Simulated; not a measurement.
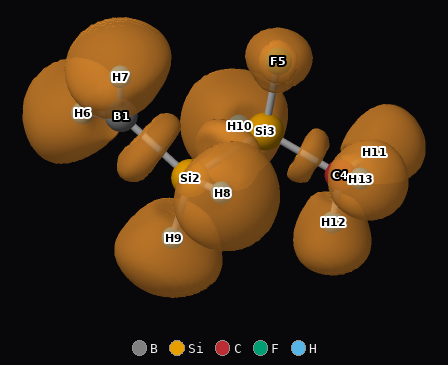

Figure 1: CH₈BFSi₂. Isosurface of the electron localisation function at 0.8 (orange), seen at a tilt. Only the valence region is drawn (cores and ρ < 0.01 e/Å³ removed).

Geometry: PBE0-D4/def2-TZVP.

Computed with an electronic-structure code, RKS PBE0-D4/def2-TZVPP.

The calculation's input:

```
crystal:
  periodic: [false, false, false]
  atoms:
    - {symbol: B, position_ang: [-0.774579, 2.437581, 1.013954]}
    - {symbol: Si, position_ang: [-1.215349, 0.610579, 0.363190]}
    - {symbol: Si, position_ang: [0.851187, -0.275875, -0.355623]}
    - {symbol: C, position_ang: [0.751697, -2.091613, -0.744584]}
    - {symbol: F, position_ang: [1.937287, -0.060497, 0.814782]}
    - {symbol: H, position_ang: [-0.687708, 3.350325, 0.246644]}
    - {symbol: H, position_ang: [-0.500572, 2.637988, 2.159256]}
    - {symbol: H, position_ang: [-1.779368, -0.310961, 1.389640]}
    - {symbol: H, position_ang: [-2.094665, 0.581959, -0.841775]}
    - {symbol: H, position_ang: [1.343877, 0.480794, -1.539475]}
    - {symbol: H, position_ang: [1.729604, -2.471791, -1.051168]}
    - {symbol: H, position_ang: [0.046083, -2.261078, -1.562425]}
    - {symbol: H, position_ang: [0.412705, -2.662010, 0.122483]}
basis:
  gaussian: {orbitals: def2-TZVPP}
hamiltonian: {xc: pbe0, dispersion: d4}
output: {orbitals: {seedname: orbitals}}
```

Run with:

```sh
dft run in.yaml --threads 4 --pin off --events-out ev --progress --plain --max-ram 10444MiB
```

Q: Identify the bonds, lone pairs and shells in this picture.

A: At this value the surface marks out one region between bonded B–Si atoms (shared pairs), one region between bonded C–Si atoms (shared pairs), one region between bonded Si–Si atoms (shared pairs), eight regions around hydrogen nuclei and one region wrapped around F (its lone pairs, merged into a ring or cap). Along the contacts the grid gives the following. Si–F (1.61 Å): the ELF peaks at about 0.85 in the valence shell of F, 0.6 Å from its nucleus, and is about 0.50 at the midpoint. C–Si (1.86 Å): the ELF peaks at about 0.95 between the atoms; localised, covalent bonding.

The PBE0-D4/def2-TZVPP single point behind this (13 atoms in its input) took 3.1 s (wall time) on 4 threads of AMD EPYC 7B13. The host was shared, so the time is rough. The program was a development build.
